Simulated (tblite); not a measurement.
## Geometry relaxation of C₅H₁₆F₄S₃Si₄ (part 1 of 2)

- system: C₅H₁₆F₄S₃Si₄, SMILES C[Si@@H](F)S[Si@@](C)(F)S[Si@](C)(F)S[Si](C)(C)F
- method: GFN2-xTB geometry optimisation, gas phase (tblite 0.8.0)

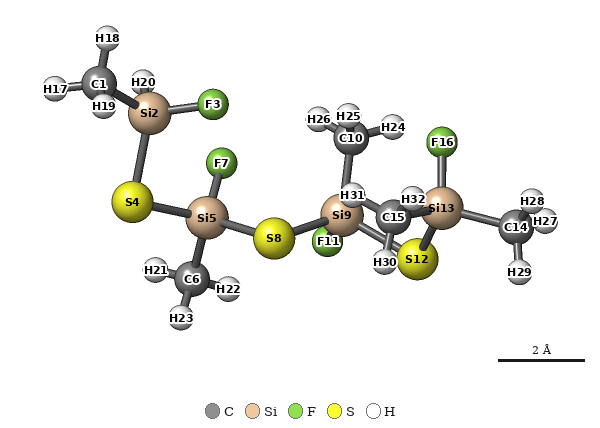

Fig. 1: The starting structure (ball-and-stick view, seen at a tilt; atoms are numbered from 1 in the order of the input).

## Input file
```
{"job": {"xc": "GFN2-xTB", "basis": "xTB", "kind": "relax"}, "charge": 0, "multiplicity": 1}
C      4.774600     0.245400     2.491500
Si     3.716000     0.089600     0.973000
F      2.368500    -0.659700     1.390600
S      3.280500     2.033000     0.214300
Si     1.838000     1.364000    -1.196000
C      1.803200     2.572800    -2.597400
F      2.254600    -0.067900    -1.769600
S     -0.041900     1.315700    -0.225800
Si    -0.935000    -0.110600    -1.536000
C     -0.344700    -1.819000    -1.255700
F     -0.569100     0.316900    -3.040800
S     -3.058800     0.109700    -1.384400
Si    -3.439300    -0.893500     0.460400
C     -5.254800    -1.208600     0.552800
C     -2.837800     0.060000     1.914500
F     -2.708800    -2.320700     0.428100
H      5.713200     0.755500     2.274900
H      5.004400    -0.739300     2.911600
H      4.255600     0.826600     3.277600
H      4.436000    -0.701100    -0.046800
H      2.787600     2.658500    -3.066700
H      1.094700     2.282600    -3.370100
H      1.533600     3.582900    -2.240700
H     -0.996400    -2.561500    -1.744900
H     -0.283600    -2.067400    -0.193700
H      0.652200    -1.967800    -1.667200
H     -5.608400    -1.794200    -0.295900
H     -5.508000    -1.759000     1.470700
H     -5.821400    -0.269200     0.568500
H     -3.128800     1.104400     1.870200
H     -1.739700     0.012300     2.007500
H     -3.251800    -0.359000     2.840200
```

The first line tells a small driver script what to run in tblite; the rest is the geometry in Å.

Run on 1 CPU thread, shared host.

Launch command:
```bash
OMP_NUM_THREADS=1 python <driver script> task.json out
```

## Log
```
step      E/eV     max force
  0   -1491.79052    1.681
  1   -1491.93078    0.512
  2   -1491.95959    0.397
  3   -1491.98381    0.270
  4   -1492.00475    0.311
  5   -1492.02300    0.297
  6   -1492.03893    0.370
  7   -1492.05409    0.361
  8   -1492.06686    0.257
  9   -1492.07608    0.200
 10   -1492.08287    0.176
 11   -1492.08879    0.150
 12   -1492.09378    0.124
 13   -1492.09765    0.112
 14   -1492.10086    0.101
 15   -1492.10422    0.099
 16   -1492.10814    0.159
 17   -1492.11210    0.167
 18   -1492.11485    0.097
 19   -1492.11626    0.072
 20   -1492.11733    0.074
 21   -1492.11879    0.111
 22   -1492.12048    0.119
 23   -1492.12182    0.077
 24   -1492.12256    0.052
 25   -1492.12305    0.052
 26   -1492.12361    0.072
 27   -1492.12428    0.067
 28   -1492.12488    0.054
 29   -1492.12532    0.045
 30   -1492.12573    0.057
 31   -1492.12621    0.066
 32   -1492.12671    0.052
 33   -1492.12712    0.043
 34   -1492.12743    0.036
 35   -1492.12743    0.036
 36   -1492.12757    0.029
 37   -1492.12796    0.026
 38   -1492.12806    0.028
 39   -1492.12831    0.025
 40   -1492.12842    0.025
 41   -1492.12857    0.026
 42   -1492.12870    0.025
 43   -1492.12886    0.038
 44   -1492.12904    0.043
 45   -1492.12926    0.038
 46   -1492.12951    0.036
 47   -1492.12974    0.030
 48   -1492.12994    0.034
 49   -1492.13014    0.035
 50   -1492.13037    0.039
 51   -1492.13059    0.029
 52   -1492.13076    0.026
 53   -1492.13094    0.031
 54   -1492.13119    0.042
 55   -1492.13152    0.046
 56   -1492.13182    0.035
 57   -1492.13203    0.031
 58   -1492.13220    0.030
 59   -1492.13242    0.049
 60   -1492.13273    0.054
 61   -1492.13308    0.040
 62   -1492.13337    0.033
 63   -1492.13361    0.030
 64   -1492.13385    0.036
 65   -1492.13412    0.038
 66   -1492.13439    0.037
 67   -1492.13463    0.034
 68   -1492.13487    0.045
 69   -1492.13514    0.045
 70   -1492.13541    0.032
 71   -1492.13564    0.029
 72   -1492.13582    0.024
 73   -1492.13595    0.027
 74   -1492.13604    0.020
 75   -1492.13608    0.011
 76   -1492.13612    0.010
 77   -1492.13615    0.017
 78   -1492.13620    0.021
 79   -1492.13624    0.018
 80   -1492.13628    0.012
 81   -1492.13632    0.014
 82   -1492.13636    0.020
 83   -1492.13640    0.022
 84   -1492.13645    0.016
 85   -1492.13649    0.014
 86   -1492.13653    0.014
 87   -1492.13658    0.020
 88   -1492.13664    0.020
 89   -1492.13670    0.016
 90   -1492.13677    0.016
 91   -1492.13683    0.019
 92   -1492.13689    0.021
 93   -1492.13696    0.020
 94   -1492.13702    0.014
 95   -1492.13705    0.010
 96   -1492.13707    0.010
 97   -1492.13709    0.009
 98   -1492.13711    0.010
 99   -1492.13714    0.011
100   -1492.13717    0.013
101   -1492.13719    0.012
102   -1492.13722    0.011
103   -1492.13725    0.013
104   -1492.13728    0.013
105   -1492.13730    0.010
106   -1492.13732    0.008
107   -1492.13733    0.009
108   -1492.13735    0.009
109   -1492.13736    0.008
110   -1492.13738    0.008
111   -1492.13740    0.009
112   -1492.13742    0.012
113   -1492.13744    0.013
114   -1492.13746    0.008
115   -1492.13748    0.008
116   -1492.13749    0.010
117   -1492.13751    0.011
118   -1492.13753    0.009
119   -1492.13754    0.008
120   -1492.13755    0.008
121   -1492.13757    0.012
122   -1492.13759    0.018
123   -1492.13762    0.017
124   -1492.13765    0.010
125   -1492.13767    0.007
126   -1492.13768    0.008
127   -1492.13770    0.011
128   -1492.13772    0.009
129   -1492.13774    0.011
130   -1492.13777    0.012
131   -1492.13781    0.013
132   -1492.13785    0.015
133   -1492.13789    0.013
134   -1492.13793    0.014
135   -1492.13798    0.017
136   -1492.13803    0.016
137   -1492.13808    0.013
138   -1492.13812    0.012
139   -1492.13815    0.009
140   -1492.13818    0.011
141   -1492.13820    0.013
142   -1492.13823    0.011
143   -1492.13826    0.012
144   -1492.13830    0.011
145   -1492.13833    0.012
146   -1492.13835    0.011
147   -1492.13838    0.011
148   -1492.13840    0.009
149   -1492.13841    0.009
150   -1492.13843    0.009
151   -1492.13845    0.010
152   -1492.13847    0.012
153   -1492.13848    0.010
154   -1492.13850    0.011
155   -1492.13852    0.009
156   -1492.13854    0.010
157   -1492.13855    0.009
158   -1492.13857    0.009
159   -1492.13859    0.008
160   -1492.13861    0.010
161   -1492.13863    0.012
162   -1492.13865    0.010
163   -1492.13867    0.008
164   -1492.13868    0.007
165   -1492.13870    0.009
166   -1492.13871    0.009
167   -1492.13872    0.010
168   -1492.13874    0.010
169   -1492.13875    0.007
170   -1492.13876    0.007
171   -1492.13876    0.006
172   -1492.13877    0.006
173   -1492.13878    0.006
174   -1492.13879    0.006
175   -1492.13880    0.006
176   -1492.13881    0.007
177   -1492.13882    0.006
178   -1492.13882    0.005
179   -1492.13883    0.005
180   -1492.13884    0.005
181   -1492.13884    0.007
182   -1492.13886    0.007
183   -1492.13887    0.007
184   -1492.13888    0.006
185   -1492.13889    0.005
186   -1492.13889    0.005
187   -1492.13890    0.007
188   -1492.13891    0.007
189   -1492.13891    0.006
190   -1492.13892    0.006
191   -1492.13893    0.007
192   -1492.13893    0.007
193   -1492.13894    0.006
194   -1492.13895    0.004
195   -1492.13896    0.005
196   -1492.13896    0.005
197   -1492.13897    0.006
198   -1492.13897    0.007
199   -1492.13898    0.005
200   -1492.13899    0.006
201   -1492.13900    0.005
202   -1492.13900    0.006
203   -1492.13901    0.005
204   -1492.13902    0.006
205   -1492.13903    0.007
206   -1492.13904    0.006
207   -1492.13904    0.005
208   -1492.13905    0.005
209   -1492.13905    0.005
210   -1492.13906    0.005
211   -1492.13907    0.007
212   -1492.13908    0.007
213   -1492.13908    0.007
214   -1492.13910    0.009
215   -1492.13911    0.007
216   -1492.13912    0.009
217   -1492.13914    0.009
218   -1492.13915    0.009
219   -1492.13917    0.008
220   -1492.13919    0.008
221   -1492.13921    0.011
222   -1492.13923    0.009
223   -1492.13924    0.007
224   -1492.13925    0.006
225   -1492.13926    0.006
226   -1492.13927    0.006
227   -1492.13928    0.008
228   -1492.13929    0.007
229   -1492.13930    0.006
230   -1492.13931    0.007
231   -1492.13932    0.009
232   -1492.13933    0.010
233   -1492.13935    0.008
234   -1492.13935    0.006
235   -1492.13936    0.005
236   -1492.13937    0.005
237   -1492.13937    0.005
238   -1492.13938    0.006
239   -1492.13939    0.007
240   -1492.13939    0.006
241   -1492.13940    0.006
242   -1492.13940    0.008
243   -1492.13941    0.008
244   -1492.13941    0.006
245   -1492.13942    0.005
246   -1492.13943    0.006
247   -1492.13943    0.007
248   -1492.13944    0.006
249   -1492.13944    0.006
250   -1492.13946    0.009
251   -1492.13947    0.008
252   -1492.13948    0.008
253   -1492.13948    0.006
254   -1492.13949    0.006
255   -1492.13949    0.008
256   -1492.13950    0.007
257   -1492.13951    0.006
258   -1492.13952    0.006
259   -1492.13953    0.007
260   -1492.13953    0.006
261   -1492.13954    0.004
262   -1492.13954    0.004
263   -1492.13955    0.005
264   -1492.13955    0.005
265   -1492.13956    0.003
```

## Trajectory as extended XYZ (Å, eV, eV/Å), 7 of the 12 frames kept, from step=0 to step=265
```
32
Properties=species:S:1:pos:R:3:forces:R:3 step=0 energy=-1491.79052
C     4.7746    0.2454    2.4915    0.0990   0.2640   0.9700
Si    3.7160    0.0896    0.9730    0.8990  -0.2520  -0.4100
F     2.3685   -0.6597    1.3906   -0.3880  -0.2470  -0.0500
S     3.2805    2.0330    0.2143    0.1460  -0.0060   0.0810
Si    1.8380    1.3640   -1.1960   -0.1110   0.6790   0.2930
C     1.8032    2.5728   -2.5974    0.1740   0.9270  -0.6300
F     2.2546   -0.0679   -1.7696    0.1590  -0.5890  -0.1590
S    -0.0419    1.3157   -0.2258   -0.1480   0.0150   0.3540
Si   -0.9350   -0.1106   -1.5360   -0.9260   0.8130  -0.0130
C    -0.3447   -1.8190   -1.2557    0.4540  -1.6180   0.0420
F    -0.5691    0.3169   -3.0408    0.0070   0.1120  -0.2500
S    -3.0588    0.1097   -1.3844    0.1780   0.1360  -0.5280
Si   -3.4393   -0.8935    0.4604    0.0090   0.0690  -0.4460
C    -5.2548   -1.2086    0.5528   -1.2740  -0.1570   0.2340
C    -2.8378    0.0600    1.9145    0.8050   0.2600   1.2420
F    -2.7088   -2.3207    0.4281    0.2890  -0.5340  -0.0170
H     5.7132    0.7555    2.2749   -0.1750  -0.1220   0.0760
H     5.0044   -0.7393    2.9116   -0.0420   0.3110  -0.1440
H     4.2556    0.8266    3.2776    0.3290  -0.2990  -0.3740
H     4.4360   -0.7011   -0.0468   -0.4720   0.1540   0.2040
H     2.7876    2.6585   -3.0667   -0.1950  -0.0110   0.0660
H     1.0947    2.2826   -3.3701    0.0180   0.0440   0.1020
H     1.5336    3.5829   -2.2407    0.0810  -0.5390  -0.1890
H    -0.9964   -2.5615   -1.7449    0.2170   0.3120   0.2960
H    -0.2836   -2.0674   -0.1937   -0.0830   0.0020  -0.2020
H     0.6522   -1.9678   -1.6672   -0.0070   0.0370  -0.0060
H    -5.6084   -1.7942   -0.2959   -0.0300   0.0800   0.1230
H    -5.5080   -1.7590    1.4707    0.0660   0.1940  -0.3800
H    -5.8214   -0.2692    0.5685    0.1480  -0.3510  -0.0370
H    -3.1288    1.1044    1.8702    0.0850  -0.0050  -0.0040
H    -1.7397    0.0123    2.0075   -0.4490   0.1530  -0.0360
H    -3.2518   -0.3590    2.8402    0.1400   0.1650  -0.2100
32
Properties=species:S:1:pos:R:3:forces:R:3 step=48 energy=-1492.12994
C     4.8088    0.2535    2.5764    0.0000   0.0060   0.0010
Si    3.8100    0.0186    0.9999    0.0070  -0.0080   0.0100
F     2.4112   -0.7004    1.3712    0.0060   0.0010  -0.0020
S     3.3881    1.9657    0.1839    0.0070  -0.0100   0.0090
Si    1.8350    1.4820   -1.2102    0.0000   0.0080  -0.0180
C     1.8091    2.6842   -2.6564   -0.0060   0.0160  -0.0110
F     2.2345    0.0271   -1.8149   -0.0020   0.0050  -0.0130
S    -0.0330    1.2563   -0.1938   -0.0180  -0.0270  -0.0090
Si   -0.9804   -0.1751   -1.5175    0.0010   0.0010   0.0060
C    -0.2730   -1.9097   -1.3000   -0.0060   0.0160  -0.0010
F    -0.6550    0.3508   -3.0120    0.0090  -0.0190   0.0070
S    -3.0998    0.0101   -1.4120    0.0220  -0.0050   0.0010
Si   -3.5311   -0.8841    0.5182   -0.0010   0.0050   0.0000
C    -5.3899   -1.2109    0.5557   -0.0050   0.0000  -0.0030
C    -2.7884    0.0947    1.9515    0.0060   0.0050   0.0020
F    -2.7937   -2.3337    0.4983   -0.0040   0.0060   0.0110
H     5.7398    0.7722    2.3751   -0.0010   0.0070   0.0040
H     5.0497   -0.7054    3.0242   -0.0120   0.0000  -0.0120
H     4.2569    0.8367    3.3088   -0.0030   0.0050  -0.0020
H     4.3713   -0.8400   -0.0248   -0.0040  -0.0070   0.0100
H     2.7816    2.7376   -3.1351    0.0060  -0.0100   0.0070
H     1.0828    2.3600   -3.3947   -0.0090  -0.0100  -0.0020
H     1.5391    3.6846   -2.3370   -0.0030   0.0080   0.0230
H    -0.9129   -2.6559   -1.7618    0.0050   0.0150  -0.0060
H    -0.1790   -2.1620   -0.2477    0.0110  -0.0030  -0.0110
H     0.7124   -1.9765   -1.7512   -0.0100  -0.0030   0.0020
H    -5.6905   -1.7935   -0.3104   -0.0200  -0.0040   0.0010
H    -5.6678   -1.7657    1.4461    0.0070  -0.0040   0.0040
H    -5.9601   -0.2885    0.5450    0.0040   0.0090  -0.0060
H    -3.0825    1.1387    1.9134   -0.0070   0.0050  -0.0070
H    -1.7023    0.0660    1.9175    0.0100   0.0060   0.0060
H    -3.1061   -0.3057    2.9093    0.0100  -0.0110   0.0010
```

Timing: the GFN2-xTB geometry optimisation behind this (32 atoms in its input) took 6.9 s of wall time on one thread of Arm Neoverse V2. The machine was shared with other jobs.
